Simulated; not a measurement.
## HfSeS monolayer, Janus under uniaxial strain along the armchair direction, normal to a, with the width clamped

Wanted: the shifts of the zone-centre modes of HfSeS monolayer, Janus with strain.

Main program and level: unnamed code; DFT LDA, scalar-relativistic, plane waves, PAW; PAW set soft_1.

## (1) The structure

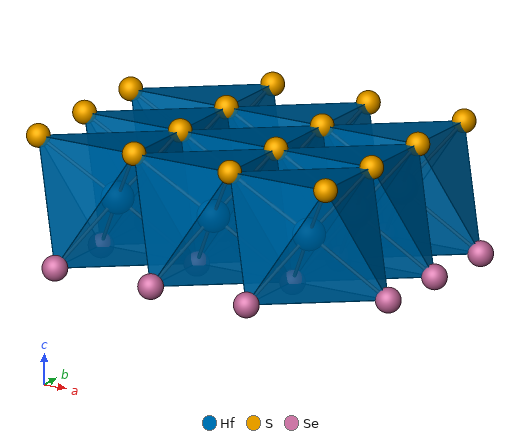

The cell as given, slightly off an axis (hafnium blue, sulfur orange, selenium pink). 2×2×1 cells are drawn. Some periodic images of atoms are drawn too.

The cell holds 3 atoms: 1 Hf, 1 S and 1 Se. Cell: a = 3.720 Å, b = 3.720 Å, c = 30.000 Å, α = 90.0°, β = 90.0°, γ = 120.0°. Vacuum lies along c. The height across the vacuum is the one that the program set for its solve, not the one typed.

## (2) A rough relaxation first

A rough relaxation comes first, because large forces or stress need no tight tolerances yet. The program lengthens the typed cell of 20.0 Å along the normal to 30.0 Å, as its cut-off of the electrostatics needs, and moves no atom.

input.yaml

```yaml
crystal:
  lattice:
    - [3.72, 0.0, 0.0]
    - [-1.86, 3.22161, 0.0]
    - [0.0, 0.0, 20.0]
  atoms:
    - { symbol: Hf, position: [0.0, 0.0, 0.5] }
    - { symbol: S, position: [0.333333, 0.666667, 0.575] }
    - { symbol: Se, position: [0.666667, 0.333333, 0.42] }
  periodic: [true, true, false]
kpoints:
  mp_grid: { grid: [6, 6, 1] }
hamiltonian:
  xc: lda
  pseudopotentials: { kind: paw, paw: { folder: soft_1 }, xc_functional: pbe }
scf:
  occupations: { method: gaussian, width: 0.1 }
output:
  forces: true
  stress: true
  eigenvalues: true
relax:
  adjacent_minimum: "off"
  f_tol: 0.05
  max_steps: 80
  cell: { stress_2d_tol: 0.02 }
```

Command:

```console
$ dft run input.yaml --threads 8 --pin off --max-ram 16384MiB --backend cpu --events-out ev --progress --plain --runs-dir out
```

Numbers of over 12 decimals in the logs are rounded to 6 here.

Log:

```text
[...]
F+E_penalty+E_count = -21734.48052835 eV   max|allowed force component| = 8.252e-3 eV/Å   (the final SCF, on the basis selected at the relaxed cell)
  cell:  # Å, volume = 341.8879 Å³
    - [3.627571, -6.84094262758031e-18, 0]
    - [-1.813785, 3.141568, 0]
    - [0, 0, 30.0]
  atoms:
    - { symbol: Hf, position: [0, 0, 0.334762] }
    - { symbol: S, position: [0.333333, 0.666667, 0.380682] }
    - { symbol: Se, position: [0.666667, 0.333333, 0.281222] }
[key lines of the parts left out:]
SCF converged after 10 iterations
Free energy (F): -21734.480528 eV
Fermi energy:    -5.542801 eV
P = ½ c Tr σ = 0.0053 N/m
```

Wall time 8.2 s (8 threads of Arm Neoverse V1, shared host); peak memory 0.76 GiB.

Step by step:

| step | energy less that of the first step (eV) | largest force component (eV/Å) | volume (Å³) |
| --- | --- | --- | --- |
| 1 | 0.0000 | 1.4993 | 359.53 |
| 2 | -0.0839 | 1.1426 | 351.86 |
| 3 | -0.1780 | 0.1137 | 345.89 |
| 4 | -0.1808 | 0.0732 | 342.72 |
| 5 | -0.1811 | 0.0082 | 341.89 |
| 6* | -0.1804 | 0.0083 | 341.89 |

Relaxation steps marked * repeat the geometry before them on a plane-wave basis chosen anew for their cell, so energy and pressure can jump there.

Forces are held to the 6 operations that the run works with; a distortion that breaks them can't arise in this run.

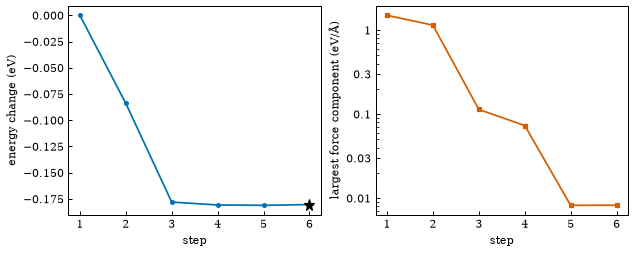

Energy and largest force along the relaxation. Stars mark steps on a basis chosen anew.

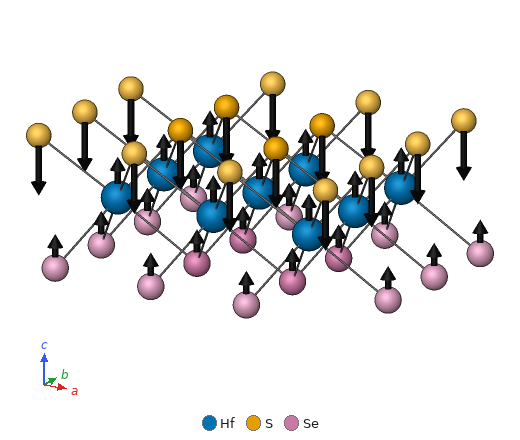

Displacements in the relaxation, exaggerated, measured against the changing cell; the longest in the cell stands for 0.08 Å. 2×2×1 cells are drawn. Some periodic images of atoms are drawn too.

| cell as run | before | after | change |
| --- | --- | --- | --- |
| a (Å) | 3.720 | 3.628 | -2.5 % |
| b (Å) | 3.720 | 3.628 | -2.5 % |

The atoms that moved most (Å, along periodic axes as changes of fractional coordinates times the final cell, across vacuum about the mean position):

| atom | dx | dy | dz | length |
| --- | --- | --- | --- | --- |
| S2 | 0.000 | 0.000 | -0.080 | 0.080 |
| Hf1 | 0.000 | 0.000 | 0.043 | 0.043 |
| Se3 | 0.000 | 0.000 | 0.037 | 0.037 |

Final coordinates:

```xyz
3
Lattice="3.6276 0.0000 0.0000 -1.8138 3.1416 0.0000 0.0000 0.0000 30.0000" Properties=species:S:1:pos:R:3
Hf    0.0000    0.0000   10.0429
S     0.0000    2.0944   11.4205
Se    1.8138    1.0472    8.4367
```

This step gave:

```yaml
gap_on_the_k_mesh: 0.5469 eV
area_per_atom: 3.799 Å²
```

The relaxation ends with a largest force component of 0.0083 eV/Å.

## (3) Bringing the structure to rest

Harmonic phonons are second derivatives at a point where the forces vanish, and they are wanted at zero stress, so atoms and cell are relaxed first.

input.yaml

```yaml
crystal:
  lattice:
    - [3.6275708007, 0.0, 0.0]
    - [-1.8137854004, 3.1415684674, 0.0]
    - [0.0, 0.0, 30.0]
  atoms:
    - { symbol: Hf, position: [0.0, 0.0, 0.3347617967] }
    - { symbol: S, position: [0.3333333333, 0.6666666667, 0.3806824405] }
    - { symbol: Se, position: [0.6666666667, 0.3333333333, 0.2812224295] }
  periodic: [true, true, false]
kpoints:
  mp_grid: { grid: [12, 12, 1] }
hamiltonian:
  xc: lda
  pseudopotentials: { kind: paw, paw: { folder: soft_1 }, xc_functional: pbe }
scf:
  occupations: { method: gaussian, width: 0.02 }
output:
  forces: true
  stress: true
  eigenvalues: true
  write_density: true
  write_potential: true
  elf: true
  volumetric_format: npy
relax:
  adjacent_minimum: "off"
  f_tol: 0.005
  max_steps: 80
  cell: { stress_2d_tol: 0.02 }
```

Log:

```text
[...]
Crystal: 3 atoms, lattice volume = 341.888 Å³
Basis set: ecut = 420 eV, 6605 PW (Γ)
Bands: 29, of which v1, the nominal top of the filled ones, is band 24 counted from 1 (23 counted from 0)
Symmetry: 6 space group operations
[...]
k-points: 19 of 144 (time reversal used)
[...]
SCF iter   1: F=—  HF=-21735.225488 eV  |F-HF|=—  |Δ(HF+E_count)|=         —  Δρ=2.05e-2  dr2=2.16e0  ethr=3.10e-3  ⟨swp⟩=15.4  Hψ=3882  notcnv=0
[...]
SCF iter  12: F=-21734.503530 eV  HF=-21734.503530 eV  |F-HF|=1.16e-9  |Δ(HF+E_count)|=  1.86e-10  Δρ=4.91e-7  dr2=1.70e-9  ethr=1.21e-11  ⟨swp⟩=10.1  Hψ=4609  notcnv=0
SCF 1 converged in 12 iterations: F = -21734.503530 eV  dr2 = 1.70e-9
[...]
relax step   1: F+E_penalty+E_count = -21734.50352994 eV  Δ(F+E_penalty+E_count) = +0.000e0 eV  max|allowed force component| = 2.773e-2 eV/Å  Δτ_max = 0.0000 Å  P = -0.179 N/m  Ω = 341.888 Å³  fix = [c, alpha, beta]  reactions: c -0.000 N/m  (12 SCF iters, dr2 threshold 1.00e-7 eV, accepted)
Crystal: 3 atoms, lattice volume = 340.084 Å³
Basis set: ecut = 420 eV, 6581 PW (Γ)
[...]
SCF iter   7: F=-21734.503789 eV  HF=-21734.503789 eV  |F-HF|=2.26e-9  |Δ(HF+E_count)|=   1.67e-8  Δρ=1.20e-6  dr2=5.91e-9  ethr=8.23e-11  ⟨swp⟩=14.2  Hψ=5999  notcnv=0
SCF 2 converged in 7 iterations: F = -21734.503789 eV  dr2 = 5.91e-9
relax step   2: F+E_penalty+E_count = -21734.50378914 eV  Δ(F+E_penalty+E_count) = -2.592e-4 eV  max|allowed force component| = 6.537e-2 eV/Å  Δτ_max = 0.0109 Å  P = -0.084 N/m  Ω = 340.084 Å³  energy of the carried Pulay correction = +8.855e-5 eV  fix = [c, alpha, beta]  reactions: c -0.000 N/m  (7 SCF iters, dr2 threshold 4.81e-8 eV, accepted)
Crystal: 3 atoms, lattice volume = 340.409 Å³
[...]
SCF iter   6: F=-21734.504003 eV  HF=-21734.504003 eV  |F-HF|=1.31e-8  |Δ(HF+E_count)|=   7.74e-9  Δρ=2.77e-6  dr2=2.15e-8  ethr=5.56e-10  ⟨swp⟩=19.3  Hψ=6443  notcnv=0
SCF 3 converged in 6 iterations: F = -21734.504003 eV  dr2 = 2.15e-8
  Residual-converged pass: ⟨swp⟩=1.0  Hψ=627  notcnv=0  max |occ|·‖R‖ = 7.1e-9 eV (tolerance 1.0e-8 eV)  dr2=2.15e-8  dr2_onsite=1.09e-8  max |Δocc| = 5.9e-85
relax step   3: F+E_penalty+E_count = -21734.50400346 eV  Δ(F+E_penalty+E_count) = -2.143e-4 eV  max|allowed force component| = 1.491e-2 eV/Å  Δτ_max = 0.0051 Å  P = -0.019 N/m  Ω = 340.409 Å³  energy of the carried Pulay correction = +7.256e-5 eV  fix = [c, alpha, beta]  reactions: c -0.000 N/m  (6 SCF iters, dr2 threshold 2.67e-7 eV, accepted)
[...]
relax step   4: F+E_penalty+E_count = -21734.50401473 eV  Δ(F+E_penalty+E_count) = -1.127e-5 eV  max|allowed force component| = 5.321e-3 eV/Å  Δτ_max = 0.0004 Å  P = -0.006 N/m  Ω = 340.335 Å³  energy of the carried Pulay correction = +7.619e-5 eV  fix = [c, alpha, beta]  reactions: c -0.000 N/m  (4 SCF iters, dr2 threshold 1.39e-8 eV, accepted)
[...]
relax step   5: F+E_penalty+E_count = -21734.50401818 eV  Δ(F+E_penalty+E_count) = -3.450e-6 eV  max|allowed force component| = 9.310e-5 eV/Å  Δτ_max = 0.0002 Å  P = +0.000 N/m  Ω = 340.288 Å³  energy of the carried Pulay correction = +7.849e-5 eV  fix = [c, alpha, beta]  reactions: c +0.000 N/m  (5 SCF iters, dr2 threshold 1.77e-9 eV, accepted)
[...]
SCF iter  10: F=-21734.503954 eV  HF=-21734.503954 eV  |F-HF|=2.04e-10  |Δ(HF+E_count)|=  7.28e-12  Δρ=8.82e-9  dr2=2.56e-13  ethr=1.00e-12  ⟨swp⟩=10.7  Hψ=3769  notcnv=0
SCF 6 converged in 10 iterations: F = -21734.503954 eV  dr2 = 2.56e-13
relax step   6: F+E_penalty+E_count = -21734.50395446 eV  Δ(F+E_penalty+E_count) = +6.372e-5 eV  max|allowed force component| = 1.367e-4 eV/Å  Δτ_max = 0.0000 Å  P = -0.000 N/m  Ω = 340.288 Å³  fix = [c, alpha, beta]  reactions: c -0.000 N/m  stress off target by 3.60e-4 N/m on what of the cell is left free  SCF on the basis re-selected at this cell (its energy is not comparable with the rows above)  (10 SCF iters)
[...]
WARN: The output density's exchange-correlation potential varies sharply where the density is thin. Do not read a vacuum level from v_tot or v_xc, or from such a field of the output density. On a cell that repeats whose density bears no net charge and no dipole along the vacuum's axis use v_es (v_loc + v_h of the components); under efield.dipole_correction with no amplitude use v_es + v_field, which holds any externa [...]
SCF converged after 10 iterations
Free energy (F): -21734.503954 eV
[...]
Internal energy: -21734.503954 eV  (E = F + TS)
E sigma→0 (E₀):  -21734.503954 eV
Fermi energy:    -5.533806 eV
[...]
--- Forces (eV/Å), atoms counted from 1 ---
  atom   1  Hf    -0.00000000     0.00000000     0.00002117
  atom   2  S     -0.00000000    -0.00000000     0.00022267
  atom   3  Se     0.00000000     0.00000000     0.00001403
  max |Σ_I F_I| component: 2.58e-4 eV/Å
--- 2D stress c σ (N/m, compression-positive) ---
       -0.000360       0.000000      -0.000000
        0.000000      -0.000360       0.000000
       -0.000000       0.000000      -0.000000
  P = ½ c Tr σ = -0.0004 N/m
--- Band table (eV; the first three rows and the last of 19) ---
  k-point 0: bands = [... 20 lower, -8.8478, -7.2301, -5.7958, -5.7958, -4.3723, -4.3723, -3.7505, -1.2692, ... 1 higher]
  k-point 1: bands = [... 20 lower, -8.8091, -7.0457, -6.4374, -6.0656, -4.3323, -4.0585, -3.5386, -1.1435, ... 1 higher]
  k-point 2: bands = [... 20 lower, -8.7190, -7.6329, -6.7403, -6.5071, -4.5311, -3.5039, -3.1596, -1.5375, ... 1 higher]
  k-point 18: bands = [... 20 lower, -9.6419, -8.2604, -8.1353, -8.0491, -3.5887, -2.9598, -2.7273, -0.5178, ... 1 higher]
--- Relaxed structure (5 steps of the walk, 5 accepted, 1 SCFs on fresh bases) ---
[...]
cell:  # Å, volume = 340.2881 Å³
    - [3.619074, 2.8799883501015326e-11, 0]
    - [-1.809537, 3.134209673504, 0]
    - [0, 0, 30.0]
  atoms:
    - { symbol: Hf, position: [0, 0, 0.334777] }
    - { symbol: S, position: [0.333333, 0.666667, 0.380857] }
    - { symbol: Se, position: [0.666667, 0.333333, 0.281033] }
```

Wall time 24 s (8 threads); peak memory 0.9 GiB; 2.9 min of CPU time.

Relaxation path:

| step | energy less that of the first step (eV) | largest force component (eV/Å) | volume (Å³) |
| --- | --- | --- | --- |
| 1 | 0.0000 | 0.0277 | 341.89 |
| 2 | -0.0003 | 0.0654 | 340.08 |
| 3 | -0.0005 | 0.0149 | 340.41 |
| 4 | -0.0005 | 0.0053 | 340.33 |
| 5 | -0.0005 | 0.0001 | 340.29 |
| 6* | -0.0004 | 0.0001 | 340.29 |

Relaxation steps marked * repeat the geometry before them on a plane-wave basis chosen anew for their cell, so energy and pressure can jump there.

The run keeps the 6 symmetry operations that it works with, so distortions that break them were not tested.

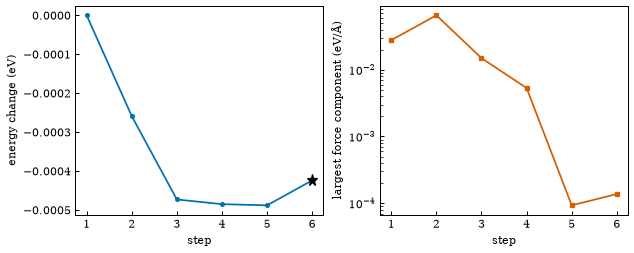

Energy and largest force along the relaxation. Stars mark steps on a basis chosen anew.

| cell as run | before | after | change |
| --- | --- | --- | --- |
| a (Å) | 3.628 | 3.619 | -0.2 % |
| b (Å) | 3.628 | 3.619 | -0.2 % |

The relaxed structure:

```xyz
3
Lattice="3.6191 0.0000 0.0000 -1.8095 3.1342 0.0000 0.0000 0.0000 30.0000" Properties=species:S:1:pos:R:3
Hf    0.0000    0.0000   10.0433
S     0.0000    2.0895   11.4257
Se    1.8095    1.0447    8.4310
```

Numbers from this step:

- gap on the k-mesh: 0.5244 eV
- area per atom: 3.781 Å²

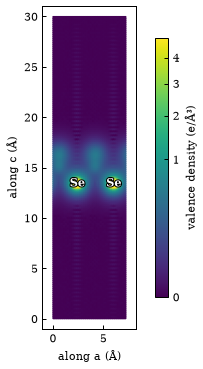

Valence density in the ac plane at fractional y = 0.333, with atoms of Se within 0.2 Å of it. It is the smooth field of the valence electrons, not physical close to the nuclei. The colour scale is stretched toward low values.

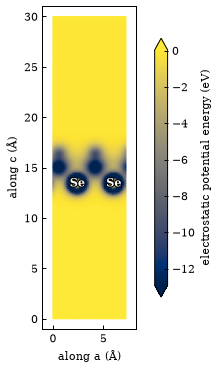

Electrostatic potential energy in the ac plane at fractional y = 0.333, with atoms of Se within 0.2 Å of it. With pseudopotentials it is smooth inside the atoms' cores, unlike the true potential.

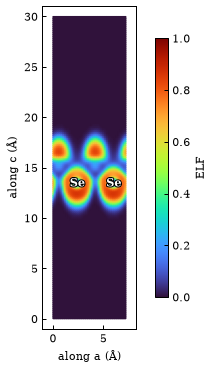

ELF in the ac plane at fractional y = 0.333, with atoms of Se within 0.2 Å of it. It is the smooth field of the valence electrons, not physical close to the nuclei.

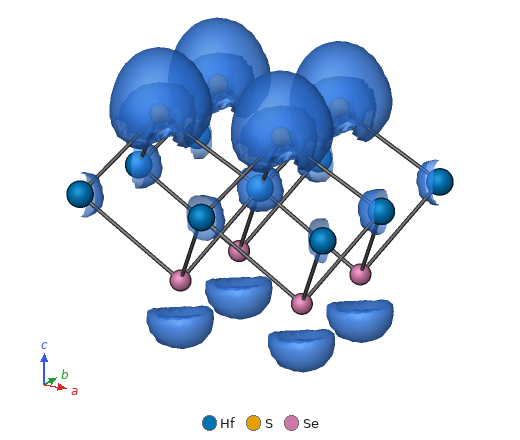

Surface of ELF = 0.83. 2×2×1 cells are drawn.

The cell shrank by 0.2 % in its periodic edges. First to last step the energy falls by 0.000 eV, across changes of basis; the largest move, 0.006 Å, is that of Se3.

## (4) Tight relaxation

Phonons need small forces and stress, so the relaxation is finished with tight tolerances on 12×12×1 k points.

input.yaml, the sections that differ from step 3:

```yaml
crystal:
  lattice:
    - [3.6190735974, 0.0, 0.0]
    - [-1.8095367987, 3.1342096735, 0.0]
    - [0.0, 0.0, 30.0]
  atoms:
    - { symbol: Hf, position: [0.0, 0.0, 0.3347765706] }
    - { symbol: S, position: [0.3333333333, 0.6666666667, 0.380857134] }
    - { symbol: Se, position: [0.6666666667, 0.3333333333, 0.2810329621] }
  periodic: [true, true, false]
scf:
  occupations: { method: fixed }
relax:
  adjacent_minimum: "off"
  f_tol: 0.001
  max_steps: 60
  cell: { stress_2d_tol: 0.002 }
# kpoints, hamiltonian, output: as in step 3
```

Log:

```text
[...]
Crystal: 3 atoms, lattice volume = 340.288 Å³
Basis set: ecut = 420 eV, 6581 PW (Γ)
Bands: 29, of which v1, the nominal top of the filled ones, is band 24 counted from 1 (23 counted from 0)
Symmetry: 6 space group operations
[...]
k-points: 19 of 144 (time reversal used)
[...]
--- Relaxed structure (1 steps of the walk, 1 accepted, 1 SCFs on fresh bases) ---
[...]
cell:  # Å, volume = 340.2881 Å³
    - [3.619074, 0.0, 0.0]
    - [-1.809537, 3.134210, 0.0]
    - [0.0, 0.0, 30.0]
  atoms:
    - { symbol: Hf, position: [0.0, 0.0, 0.3347765706] }
    - { symbol: S, position: [0.333333, 0.666667, 0.380857134] }
    - { symbol: Se, position: [0.666667, 0.333333, 0.2810329621] }
[key lines of the parts left out:]
SCF converged after 11 iterations
Free energy (F): -21734.503954 eV
Fermi energy:    -5.795847 eV
P = ½ c Tr σ = -0.0004 N/m
```

It took 9.1 s on 8 threads; peak memory 0.87 GiB; 67 s of CPU time.

Little changed from the start: no atom moved by 0.005 Å and no cell edge by 0.1 %.

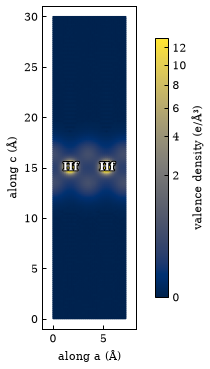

Valence density in the ac plane at fractional y = 0.000, with atoms of Hf within 0.2 Å of it. It is the smooth field of the valence electrons, not physical close to the nuclei. The map starts off the cell's origin, so that atoms lie inside it. The colour scale is stretched toward low values.

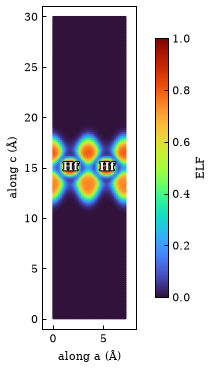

ELF in the ac plane at fractional y = 0.000, with atoms of Hf within 0.2 Å of it. It is the smooth field of the valence electrons, not physical close to the nuclei. The map starts off the cell's origin, so that atoms lie inside it.

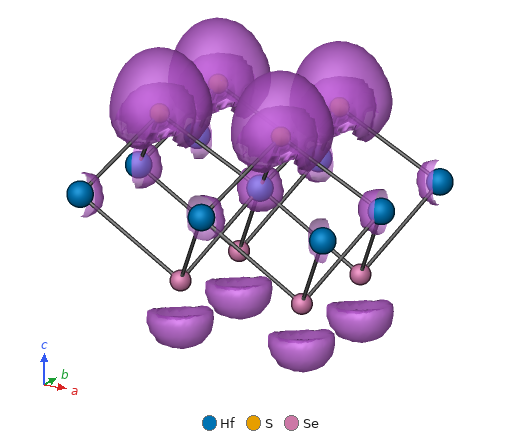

Surface of ELF = 0.83. 2×2×1 cells are drawn.

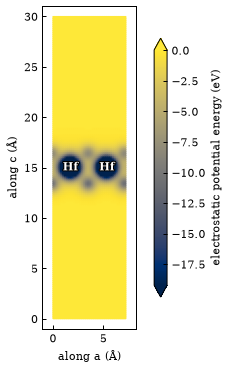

Electrostatic potential energy in the ac plane at fractional y = 0.000, with atoms of Hf within 0.2 Å of it. With pseudopotentials it is smooth inside the atoms' cores, unlike the true potential. The map starts off the cell's origin, so that atoms lie inside it.

The largest force component left is 0.22 meV/Å, within the tolerances set.

(Continued in part 2 of 2.)

[Logs are printed without paths, hosts, clocks, repeated set-up lines and the standing remarks that a program may print on its own settings, such as how far it seeks lower states.]

[Hosts, paths, dates, database ids (printed as entryN), source tags and the programs' standing remarks are cut or masked in the printed files.]
